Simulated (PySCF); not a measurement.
**CH3: single-point calculation**

The run: single-point calculation of CH3, multiplicity 2. Method and program: M06-2X/cc-pVDZ, UKS (PySCF 2.14.0).

The geometry was optimised with PBE0-D4/def2-TZVP.

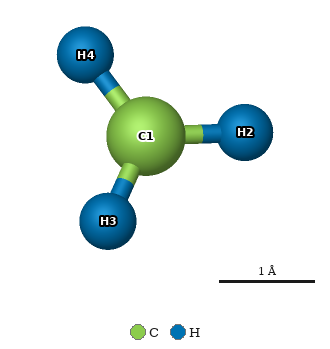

The structure as given in the input (ball-and-stick view, seen at a tilt; atoms are numbered from 1 in the order of the input).

**Input (calc.py)**
```python
from pyscf import gto, dft

mol = gto.M(
    atom='''
C       -0.999812       0.991517      -0.631337
H       -1.577974       0.079579      -0.607603
H       -0.810944       1.535118       0.282606
H       -0.610438       1.359848      -1.568974
''',
    basis='cc-pvdz',
    verbose=3,
    max_memory=1860,
    charge=0,
    spin=1,
)

mf = dft.UKS(mol, xc='m06-2x')
mf.conv_tol = 1e-10
mf.grids.level = 5
mf.kernel()
if not mf.converged:
    mf = mf.newton().run(mf.mo_coeff, mf.mo_occ)

e_tot = mf.e_tot
print('E(%s) = %.9f' % ('M06-2X', e_tot))
```

Machine: 1 thread of Arm Neoverse N1, 112 GiB of memory available, shared host.

Run as:
```bash
OMP_NUM_THREADS=1 python calc.py
```

**What the program printed**
```
WARN: HOMO -0.182400059231042 >= LUMO -0.182400059231041

converged SCF energy = -39.8060453503162  <S^2> = 0.75494775  2S+1 = 2.0049416
E(M06-2X) = -39.806045350
```

**Summary**

| quantity | value |
| --- | --- |
| outcome | converged |
| total energy | −39.806045 hartree |
| basis functions | 29 |
| ⟨S²⟩ | 0.755 |
| dipole moment | 0.00 D |
| wall time | 7.8 s |
| peak memory | 0.24 GiB |
